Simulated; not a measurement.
# A low-energy model for TiS2 (1T sheet): bands, U and J

Wanted: the parameters of a Hubbard-Kanamori model for TiS2 (1T sheet).

Method: non-magnetic PBE, then constrained RPA, plane waves, PAW.

## 1. Set-up

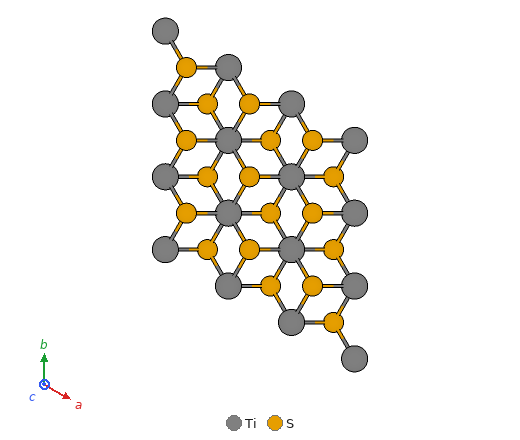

Start, viewed from above; titanium grey, sulfur orange. 3×3×1 cells are drawn. Some periodic images of atoms are drawn too.

The cell holds 3 atoms: 1 Ti and 2 S. Its edges and angles: a = 3.417 Å, b = 3.417 Å, c = 29.382 Å, α = 90.0°, β = 90.0°, γ = 120.0°. Vacuum lies along c.

As a file:

```cif
data_structure
_symmetry_space_group_name_H-M 'P 1'
_symmetry_Int_Tables_number 1
_cell_length_a 3.4170
_cell_length_b 3.4170
_cell_length_c 29.3817
_cell_angle_alpha 90.000
_cell_angle_beta 90.000
_cell_angle_gamma 120.000
_cell_volume 297.10
loop_
_atom_site_label
_atom_site_type_symbol
_atom_site_fract_x
_atom_site_fract_y
_atom_site_fract_z
_atom_site_occupancy
Ti1 Ti 0.00000 0.00000 0.31977 1
S2 S 0.33333 0.66667 0.36803 1
S3 S 0.66667 0.33333 0.27151 1
```

The structure was relaxed with PBE. The structure was generated from a model, not taken from a measurement. The runs that relaxed it are not among those shown. The program's search for lower electronic states was switched off, so nothing shows that the state found is the lowest. The default PAW set here is soft_2. Its files were made with PBE. The Coulomb interaction is cut off across the vacuum.

## 2. PBE bands and orbital weights

This step: DFT, PBE, plane waves, PAW.

input.yaml reads:

```yaml
crystal:
  lattice:
    - [0.0, 2.41619581, 2.41619581]
    - [2.41619581, -2.41619581, 0.0]
    - [16.96351674, 16.96351674, -16.96351674]
  atoms:
    - { symbol: Ti, position: [0.0, 0.0, 0.3197713847] }
    - { symbol: S, position: [0.3333333333, 0.6666666667, 0.3680292444] }
    - { symbol: S, position: [0.6666666667, 0.3333333333, 0.2715135249] }
  periodic: [true, true, false]
kpoints:
  mp_grid: { grid: [12, 12, 1] }
  band_path:
    path:
      - [0.0, 0.0, 0.0]
      - [0.5, 0.0, 0.0]
      - [0.33333333, 0.33333333, 0.0]
      - [0.0, 0.0, 0.0]
    npoints: 10
hamiltonian:
  xc: pbe
scf:
  occupations: { method: gaussian, width: 0.08 }
  n_extra_bands: 19
  max_iter: 150
  lower_state_search: "off"
output:
  eigenvalues: true
  forces: true
  stress: true
  fatbands: true
  write_density: true
  write_potential: true
  elf: true
  volumetric_format: npy
```

Started as:

```sh
> dft run input.yaml --threads 8 --pin off --max-ram 14745MiB --backend cpu --events-out ev --progress --plain --runs-dir out
```

Numbers of over 12 decimals in the logs are rounded to 6 here.

Log:

```text
scf.n_extra_bands = 19 over 12 filled bands (N_el = 24.0): the run solves 31 bands
Engine: dft, aarch64-unknown-linux-gnu
Pseudopotentials: kind: paw
Pseudopotential: Ti, paw, valence charge 12, recommended cutoff 420 eV (normal), Ti.paw
Pseudopotential: S, paw, valence charge 6, recommended cutoff 420 eV (normal), S.paw
Functional definition: PBE
  parameter kappa = 0.804
  parameter beta = 0.066725
  exchange = pbe_x(kappa = kappa, mu = beta*pi^2/3)
  correlation = pbe_c(beta = beta)
Crystal: 3 atoms, lattice volume = 297.099 Å³
Basis set: ecut = 420 eV, 5811 PW (Γ), exchange–correlation on 48×48×400 points (8 copies of the dense FFT grid, shifted against one another)
Bands: 31, of which v1, the nominal top of the filled ones, is band 12 counted from 1 (11 counted from 0)
Symmetry: 12 space group operations
Space group: P-3m1 (ITA 164), of the structure as read, at distance tolerance 6.7e-5 Å
k-points: 19 of 144
Non-local potential: Ti, projectors of the file, l = 0: 3, l = 1: 2, l = 2: 3, l = 3: 1
Non-local potential: S, projectors of the file, l = 0: 2, l = 1: 2, l = 2: 2
PAW form: soft (Blöchl's): semilocal exchange-correlation on the pseudo side does not see the compensation charge
PAW one-centre angular grid: Ti, 590 points (default); XC on 64 Gauss nodes
PAW one-centre angular grid: S, 110 points (default); XC on 64 Gauss nodes
Initial density: superposition of atomic densities (neutral atoms: chi_scale 0, normalization atom), corrected by the library's trained network
Initial wavefunctions: pseudopotential atomic-orbital guess
Functional: x = pbe(κ = 0.804, μ = 0.219515), c = pbe(β = 0.066725)
SCF iter   1: F=—  HF=-4307.693381 eV  |F-HF|=—  |Δ(HF+E_count)|=         —  Δρ=1.57e-3  dr2=1.58e-2  ethr=1.77e-3  ⟨swp⟩=10.3  Hψ=4613  notcnv=0  defer=136
preconditioner: auto → LDOS  [insulator: Δε(μ)=0.107 eV  Ē_g=12.545 eV  σ=0.080 eV  W_gap=0.64  n_scr=16 (ndim 8)  ℏωp=8.6 eV  f_vac=0.771  D(μ)=0.38/eV (n_scr^D=4)  ε∞_Penn≈1.5  β→1.0]
SCF iter   2: F=—  HF=-4307.708138 eV  |F-HF|=—  |Δ(HF+E_count)|=   1.48e-2  Δρ=4.41e-3  dr2=1.38e-1  ethr=6.59e-5  ⟨swp⟩=3.6  Hψ=1199  notcnv=0  defer=266
SCF iter   3: F=—  HF=-4307.692885 eV  |F-HF|=—  |Δ(HF+E_count)|=   1.53e-2  Δρ=4.15e-4  dr2=8.22e-4  ethr=6.59e-5  ⟨swp⟩=2.8  Hψ=636  notcnv=0  defer=266
SCF iter   4: F=—  HF=-4307.692773 eV  |F-HF|=—  |Δ(HF+E_count)|=   1.12e-4  Δρ=7.51e-5  dr2=3.94e-5  ethr=3.42e-6  ⟨swp⟩=2.8  Hψ=647  notcnv=0  defer=266
SCF iter   5: F=—  HF=-4307.692611 eV  |F-HF|=—  |Δ(HF+E_count)|=   1.63e-4  Δρ=2.25e-5  dr2=2.34e-6  ethr=1.64e-7  ⟨swp⟩=3.4  Hψ=739  notcnv=0  defer=266
iter 6 met the thresholds in force, and the SCF goes on: an eigenvalue changes by 11.62 meV, over its tolerance of 10.00 meV (output.eigenvalues, Limitations)
SCF iter   6: F=-4307.692612 eV  HF=-4307.692611 eV  |F-HF|=2.08e-7  |Δ(HF+E_count)|=   7.57e-7  Δρ=3.87e-6  dr2=2.41e-8  ethr=4.17e-10  ⟨swp⟩=28.7  Hψ=7936  notcnv=0
iter 7 met the thresholds in force, and the SCF goes on: an eigenvalue changes by 11.70 meV, over its tolerance of 10.00 meV (output.eigenvalues, Limitations)
SCF iter   7: F=-4307.692612 eV  HF=-4307.692611 eV  |F-HF|=7.38e-8  |Δ(HF+E_count)|=   1.44e-7  Δρ=9.51e-7  dr2=2.54e-9  ethr=1.00e-10  ⟨swp⟩=15.3  Hψ=4054  notcnv=0
Mixer restart at iter 7: flushing history
SCF iter   8: F=-4307.692611 eV  HF=-4307.692612 eV  |F-HF|=5.61e-8  |Δ(HF+E_count)|=   8.23e-8  Δρ=2.82e-6  dr2=5.98e-8  ethr=1.06e-11  ⟨swp⟩=15.7  Hψ=4409  notcnv=0
SCF 1 converged in 8 iterations: F = -4307.692611 eV  dr2 = 5.98e-8
  greatest PAW one-centre occupation: 0.999 electrons in one spin orbital (limit 2), on the Ti atom at site 0 (counted from 0), in its partial waves of l = 0
NSCF: frozen V_eff on 31 k-points
SCF converged after 8 iterations
an eigenvalue changed by more than its tolerance at an iteration that met the thresholds in force, so the SCF went on 2 times, its first undamped step at iteration 7: the last check found none over its tolerance
Free energy (F): -4307.692611 eV
Harris-Foulkes:  -4307.692612 eV  (|F-HF|=5.61e-8)
Internal energy: -4307.690978 eV  (E = F + TS)
E sigma→0 (E₀):  -4307.691795 eV
Entropy (-TS):   -0.001634 eV (-0.545 meV/atom)
Fermi energy:    -5.774018 eV
--- Per-component energies (eV) ---
  E_band       = -541.028041
  E_kinetic    = 484.589450
  E_local      = -32396.840251  (includes V_loc(G=0)·N_el)
  E_nonlocal   = 62.576963
  E_hartree    = 15892.170583
  E_xc         = -292.122490
  E_vxc        = -297.315374  (∫ρ·V_xc dr)
  E_paw        = -2246.701302  (= ΣΔE_a)
  E_vpaw       = -178.358351  (= ΣTr[D̂ρ^β])
  E_aug_tail   = 0.000134  (compensation charges beyond the density's cutoff)
  E_ewald      = 14188.635935
  E_smearing   = -0.001634  (= −TS)
  E_closure    = -0.000000  (closes the sum)
  Σ components = -4307.692611   (vs F -4307.692611, Δ=0.00e0)
--- Forces (eV/Å), atoms counted from 1 ---
  atom   1  Ti     0.00000000     0.00000000     0.00000000
  atom   2  S      0.00178238     0.00178238    -0.00178238
  atom   3  S     -0.00178238    -0.00178238     0.00178238
  max |Σ_I F_I| component: 2.32e-17 eV/Å
--- 2D stress c σ (N/m, compression-positive) ---
       -0.032663       0.016331      -0.016331
        0.016331      -0.032663      -0.016331
       -0.016331      -0.016331      -0.032663
  P = ½ c Tr σ = -0.0490 N/m
--- Band table (eV; the first three rows and the last of 19) ---
  k-point 0: bands = [... 8 lower, -8.5707, -7.1904, -5.7904, -5.7904, -5.3583, -5.3583, -4.7061, -2.1891, ... 15 higher]
  k-point 1: bands = [... 8 lower, -8.5417, -6.9876, -6.4830, -6.1844, -5.1871, -4.9798, -4.5506, -2.4831, ... 15 higher]
  k-point 2: bands = [... 8 lower, -8.4736, -7.5917, -6.7411, -6.6639, -5.2434, -4.5637, -4.2816, -2.9046, ... 15 higher]
  k-point 18: bands = [... 8 lower, -9.8093, -8.4209, -8.1824, -8.1824, -4.6911, -4.1995, -4.1995, -2.5977, ... 15 higher]
  ° read free of the cell's end (the report's vacuum.weakly_bound_levels)
```

Run time: 3.7 s. Hardware: 8 threads of Arm Neoverse V2, shared host; peak memory 0.85 GiB; 27 s of CPU time.

This step gave:

* filled bands: 12
* gap: 0.07027 eV
* valence top at: Γ
* conduction bottom at: M
* least direct gap: 0.4321 eV

The gap is indirect, with the least direct gap 0.36 eV higher.

The electronic bands at the labelled points (eV, zero at the Fermi level):

| point | band 9 | band 10 | band 11 | band 12 | band 13 | band 14 | band 15 | band 16 |
| --- | --- | --- | --- | --- | --- | --- | --- | --- |
| Γ | -2.80 | -1.42 | -0.02 | -0.02 | 0.42 | 0.42 | 1.07 | 3.58 |
| M | -2.84 | -2.74 | -1.93 | -1.42 | 0.05 | 1.44 | 1.82 | 3.56 |
| K | -4.04 | -2.65 | -2.41 | -2.41 | 1.08 | 1.57 | 1.57 | 3.18 |
| Γ | -2.80 | -1.42 | -0.02 | -0.02 | 0.42 | 0.42 | 1.07 | 3.58 |

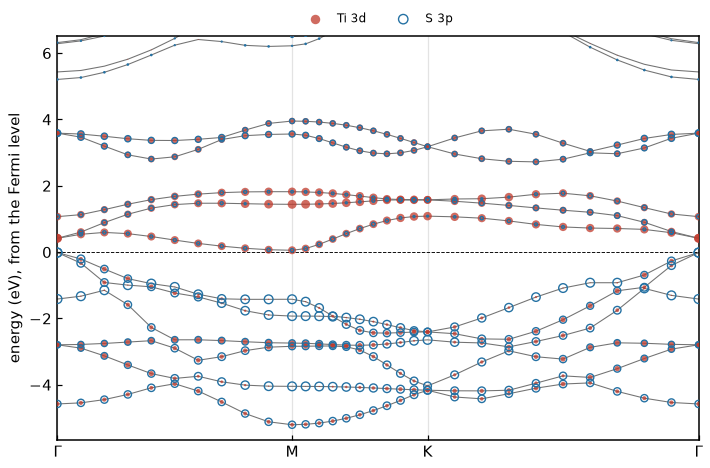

Electronic bands along the path; dots are coloured as in the legend, and their area grows with the weight.

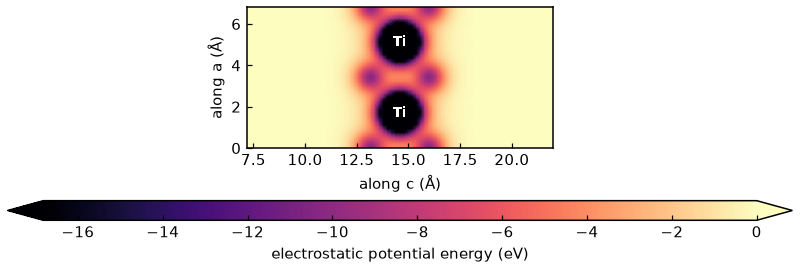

Electrostatic potential energy in the ca plane at fractional y = 0.000, with atoms of Ti within 0.2 Å of it. With pseudopotentials it is smooth inside the atoms' cores, unlike the true potential. The map starts off the cell's origin, so that atoms lie inside it. The far vacuum is left out of the map.

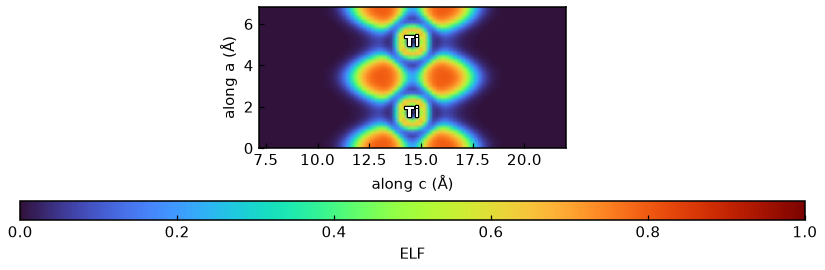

ELF in the ca plane at fractional y = 0.000, with atoms of Ti within 0.2 Å of it. It is the smooth field of the valence electrons, not physical close to the nuclei. The map starts off the cell's origin, so that atoms lie inside it. The far vacuum is left out of the map.

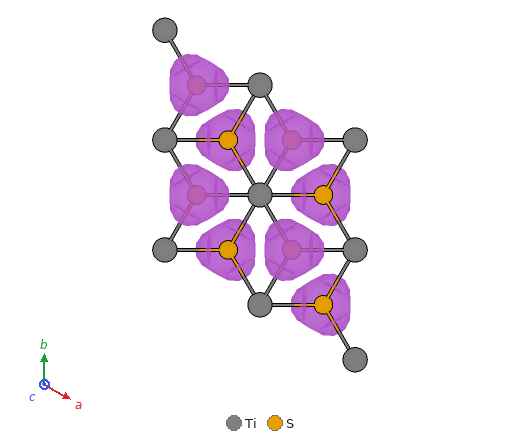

Surface of ELF = 0.84. 2×2×1 cells are drawn.

## 3. Constrained RPA: Ti t2g + anion p, bands v6 to c3, 6×6×1 mesh, medium accuracy

Constrained RPA screens the interaction with every transition except those inside the target bands, which a later many-body model would treat itself.

This step: constrained RPA on PBE, plane waves, PAW.

input.yaml, the sections that differ from step 2:

```yaml
kpoints:
  mp_grid: { grid: [12, 12, 1] }
output:
  crpa:
    kmesh: [6, 6, 1]
    target_bands: [v6, c3]
    projections:
      - { species: Ti, l: d, shell: 3, orbitals: [dxz, dyz, dxy] }
      - { species: S, l: p, shell: 3 }
  local_orbitals:
    kmesh: [12, 12, 1]
    orbitals:
      - { species: Ti, l: d, shell: 3, orbitals: [dxz, dyz, dxy] }
      - { species: S, l: p, shell: 3 }
    window: { bands: [v6, c3] }
    seedname: lo
# crystal, hamiltonian, scf: as in step 2
```

Log:

```text
[...]
Crystal: 3 atoms, lattice volume = 297.099 Å³
Basis set: ecut = 420 eV, 5811 PW (Γ)
Bands: 31, of which v1, the nominal top of the filled ones, is band 12 counted from 1 (11 counted from 0)
Symmetry: 12 space group operations
[...]
k-points: 19 of 144
[...]
SCF iter   1: F=—  HF=-4307.693261 eV  |F-HF|=—  |Δ(HF+E_count)|=         —  Δρ=1.58e-3  dr2=1.61e-2  ethr=1.77e-3  ⟨swp⟩=10.3  Hψ=4626  notcnv=0  defer=136
[...]
SCF iter   6: F=-4307.692666 eV  HF=-4307.692665 eV  |F-HF|=8.32e-8  |Δ(HF+E_count)|=   6.43e-7  Δρ=4.24e-6  dr2=2.61e-8  ethr=4.17e-10  ⟨swp⟩=18.1  Hψ=5734  notcnv=0
SCF 1 converged in 6 iterations: F = -4307.692666 eV  dr2 = 2.61e-8
[...]
NSCF: frozen V_eff on 22 k-points
[...]
cRPA screening: q 1/36
cRPA screening: q 2/36
cRPA screening: q 6/36 (q-point 3)
cRPA screening: q 10/36 (q-point 4)
cRPA screening: q 12/36 (q-point 8)
cRPA screening: q 14/36 (q-point 9)
cRPA screening: q 18/36 (q-point 10)
cRPA screening: q 22/36 (q-point 11)
cRPA screening: q 26/36 (q-point 12)
cRPA screening: q 28/36 (q-point 15)
cRPA screening: q 30/36 (q-point 16)
cRPA screening: q 34/36 (q-point 17)
cRPA screening: q 36/36 (q-point 22)
SCF converged after 6 iterations
Free energy (F): -4307.692666 eV
[...]
Internal energy: -4307.691033 eV  (E = F + TS)
E sigma→0 (E₀):  -4307.691849 eV
Entropy (-TS):   -0.001633 eV (-0.544 meV/atom)
Fermi energy:    -5.773668 eV
[...]
--- Band table (eV; the first three rows and the last of 19) ---
  k-point 0: bands = [... 8 lower, -8.5703, -7.1901, -5.7901, -5.7901, -5.3580, -5.3580, -4.7057, -2.1888, ... 15 higher]
  k-point 1: bands = [... 8 lower, -8.5414, -6.9874, -6.4826, -6.1840, -5.1867, -4.9795, -4.5502, -2.4828, ... 15 higher]
  k-point 2: bands = [... 8 lower, -8.4732, -7.5914, -6.7408, -6.6636, -5.2431, -4.5633, -4.2812, -2.9043, ... 15 higher]
  k-point 18: bands = [... 8 lower, -9.8089, -8.4206, -8.1821, -8.1821, -4.6907, -4.1991, -4.1991, -2.5973, ... 15 higher]
  the weakly bound empty levels are not read free of the cell's end (no_gap_told)
--- cRPA (band scheme, projected local orbitals): target bands 7..15 (1-based), 9 Wannier function(s), 6×6×1 mesh, 30 bands' worth read of 35 solved, ecut_chi 136.0 eV, v(q+G=0) probe_charge, pair densities all_electron ---
  χ-basis size per q: N_G = 1055..1105
  window electrons = 12.0000, filled by tetrahedron_uncorrected; constrained ε̄⁻¹(q = 0, 0) head = 0.701566; min gauge Gram eig = 0.4412
  Kanamori averages over each shell's own Wannier functions (sites counted from 0, functions from 1):
  Each shell's averages of U are screened by what lies outside the whole window alone: parameters of one model of all the shells.
    Site 0, 3D, 3 of 5 d orbitals (Wannier functions 1, 2, 3; wannier90's mr 2, 3, 5):
      screened: U = 5.4306 eV, U' = 4.4880 eV, J = 0.4643 eV
      screened, to within: U = 1.6e-2 eV, U' = 1.6e-2 eV, J = 7.4e-4 eV
      bare: V = 16.1561 eV, V' = 14.9633 eV, J = 0.5848 eV
    Site 1, 3P, 3 of 3 p orbitals (Wannier functions 4, 5, 6; wannier90's mr 1, 2, 3):
      screened: U = 4.8971 eV, U' = 3.9747 eV, J = 0.3747 eV
      screened, to within: U = 9.3e-3 eV, U' = 9.3e-3 eV, J = 7.7e-4 eV
      bare: V = 11.7541 eV, V' = 10.2275 eV, J = 0.5910 eV
    Site 2, 3P, 3 of 3 p orbitals (Wannier functions 7, 8, 9; wannier90's mr 1, 2, 3):
      screened: U = 4.8971 eV, U' = 3.9747 eV, J = 0.3747 eV
      screened, to within: U = 9.3e-3 eV, U' = 9.3e-3 eV, J = 7.7e-4 eV
      bare: V = 11.7541 eV, V' = 10.2275 eV, J = 0.5910 eV
  Hermiticity witness max|P − P†| over intra, direct and exchange elements: 1.24e-14 eV (screened), 8.88e-16 eV (bare)
  Reality witness max|Im| over intra, direct and exchange elements: 5.95e-12 eV (screened), 1.96e-11 eV (bare)
```

The job ended after 93 s (8 threads; peak memory 2.6 GiB).

This step gave:

```yaml
u: 5.431 eV
u_prime_inter_orbital: 4.488 eV
j: 0.4643 eV
bare_v: 16.16 eV
bare_j: 0.5848 eV
stated_bound_on_u: 0.01534 eV
u_over_bare_v: 0.3361
electrons_in_the_window: 12
head_of_the_constrained_inverse_dielectric_matrix: 0.7016
least_eigenvalue_of_the_projection_s_overlap: 0.4412
target_functions: 9
bands_in_the_sums: 30
r_m_s_miss_of_the_model_bands: 3.77e-4 eV
width_of_the_target_bands: 7.027 eV
weight_of_the_projected_orbitals_in_the_window: 0.9558
```

On the Ti t2g shell, screening brings the on-site interaction from 16.2 eV down to U = 5.43 eV.

Kanamori averages over each shell's functions. Crpa shells, by row:

```csv
site,element,shell,orbitals,U (eV),U' (eV),J (eV),bare V (eV),bare V' (eV),bare J (eV),bound on U (eV)
1,Ti,3D,3,5.431,4.488,0.4643,16.16,14.96,0.5848,0.01534
2,S,3P,3,4.897,3.975,0.3747,11.75,10.23,0.591,0.009299
3,S,3P,3,4.897,3.975,0.3747,11.75,10.23,0.591,0.009299
```

Density-density elements U_iijj, eV. U matrix, by row:

| orbital | Ti1 dxz | Ti1 dyz | Ti1 dxy | S2 pz | S2 px | S2 py | S3 pz | S3 px | S3 py |
| --- | --- | --- | --- | --- | --- | --- | --- | --- | --- |
| Ti1 dxz | 5.431 | 4.488 | 4.488 | 2.363 | 2.913 | 2.321 | 2.913 | 2.363 | 2.321 |
| Ti1 dyz | 4.488 | 5.431 | 4.488 | 2.2 | 2.648 | 2.2 | 2.913 | 2.321 | 2.363 |
| Ti1 dxy | 4.488 | 4.488 | 5.431 | 2.321 | 2.913 | 2.363 | 2.648 | 2.2 | 2.2 |
| S2 pz | 2.363 | 2.2 | 2.321 | 4.897 | 3.975 | 3.975 | 2.08 | 2.167 | 1.963 |
| S2 px | 2.913 | 2.648 | 2.913 | 3.975 | 4.897 | 3.975 | 2.167 | 2.08 | 1.963 |
| S2 py | 2.321 | 2.2 | 2.363 | 3.975 | 3.975 | 4.897 | 1.963 | 1.963 | 1.852 |
| S3 pz | 2.913 | 2.913 | 2.648 | 2.08 | 2.167 | 1.963 | 4.897 | 3.975 | 3.975 |
| S3 px | 2.363 | 2.321 | 2.2 | 2.167 | 2.08 | 1.963 | 3.975 | 4.897 | 3.975 |
| S3 py | 2.321 | 2.363 | 2.2 | 1.963 | 1.963 | 1.852 | 3.975 | 3.975 | 4.897 |

Exchange elements U_ijji, eV. J matrix, by row:

```csv
orbital,Ti1 dxz,Ti1 dyz,Ti1 dxy,S2 pz,S2 px,S2 py,S3 pz,S3 px,S3 py
Ti1 dxz,-,0.464,0.464,0.036,0.127,0.007,0.127,0.036,0.007
Ti1 dyz,0.464,-,0.464,0.004,0.073,0.004,0.127,0.007,0.036
Ti1 dxy,0.464,0.464,-,0.007,0.127,0.036,0.073,0.004,0.004
S2 pz,0.036,0.004,0.007,-,0.375,0.375,0.006,0.019,0.002
S2 px,0.127,0.073,0.127,0.375,-,0.375,0.019,0.006,0.002
S2 py,0.007,0.004,0.036,0.375,0.375,-,0.002,0.002,0
S3 pz,0.127,0.127,0.073,0.006,0.019,0.002,-,0.375,0.375
S3 px,0.036,0.007,0.004,0.019,0.006,0.002,0.375,-,0.375
S3 py,0.007,0.036,0.004,0.002,0.002,0,0.375,0.375,-
```

Projected local orbitals of the target window. The electronic bands at the labelled points (eV, zero at the Fermi level; v1 is the highest filled band, c1 the lowest empty one):

```
point     v4     v3     v2     v1    c1    c2    c3
    Γ  -2.80  -1.42  -0.02  -0.02  0.42  0.42  1.07
    M  -2.84  -2.74  -1.93  -1.42  0.05  1.44  1.82
    K  -4.04  -2.65  -2.41  -2.41  1.08  1.57  1.57
    Γ  -2.80  -1.42  -0.02  -0.02  0.42  0.42  1.07
```

The same for Kohn-Sham, solved directly:

```
point     v4     v3     v2     v1    c1    c2    c3
    Γ  -2.80  -1.42  -0.02  -0.02  0.42  0.42  1.07
    M  -2.84  -2.74  -1.93  -1.42  0.05  1.44  1.82
    K  -4.04  -2.65  -2.41  -2.41  1.08  1.57  1.57
    Γ  -2.80  -1.42  -0.02  -0.02  0.42  0.42  1.07
```

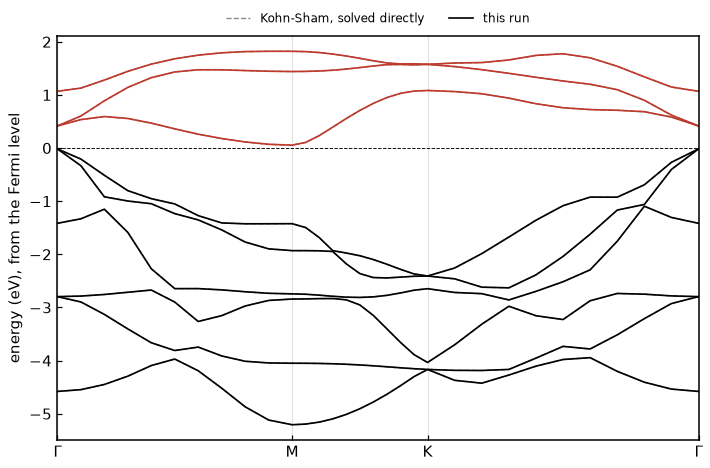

Electronic bands along the path; lines of filled and empty bands in two colours; dashed: Kohn-Sham, solved directly.

Onsite levels, by row:

```
orbital  level less Fermi level (eV)
Ti1 dxz                       0.4105
Ti1 dyz                       0.4105
Ti1 dxy                       0.4105
  S2 pz                       -2.462
  S2 px                       -2.462
  S2 py                       -2.462
  S3 pz                       -2.462
  S3 px                       -2.462
  S3 py                       -2.462
```

Largest distinct elements between sites. Hoppings, by row:

| from | to | cell | distance (Å) | t (eV) |
| --- | --- | --- | --- | --- |
| Ti1 dxz | S2 px | -1 -1 0 | 2.429 | 0.8354 |
| S3 py | S2 py | 1 -1 0 | 4.859 | 0.6085 |
| Ti1 dxy | Ti1 dxy | 0 1 0 | 3.417 | -0.4071 |
| S3 px | S2 px | 0 0 0 | 3.455 | 0.3089 |
| S2 py | S2 px | 0 -1 0 | 3.417 | -0.2595 |
| S3 px | S3 px | 0 -1 0 | 3.417 | 0.2534 |
| S2 py | S2 pz | -1 0 0 | 3.417 | 0.133 |
| Ti1 dxz | Ti1 dxz | 0 1 0 | 3.417 | 0.1145 |
| S3 py | Ti1 dxz | 0 -1 0 | 4.193 | -0.098 |
| Ti1 dyz | Ti1 dxz | 0 -1 0 | 3.417 | -0.0934 |
| Ti1 dxy | S3 px | -1 -2 0 | 5.409 | -0.0933 |
| S3 pz | S3 pz | 0 1 0 | 3.417 | -0.0829 |

[end of part 1 of 2]

[Paths, hosts, dates, memory and timing lines, banners, echoed tables and standing remarks are left out of the program output.]

[Logs are printed without paths, hosts, clocks, repeated set-up lines and the standing remarks that a program may print on its own settings, such as how far it seeks lower states.]

[Runs of the session that timed out or met a known fault of the program may be left out.]

[Hosts, paths, dates, database ids (printed as entryN), source tags and the programs' standing remarks are cut or masked in the printed files.]
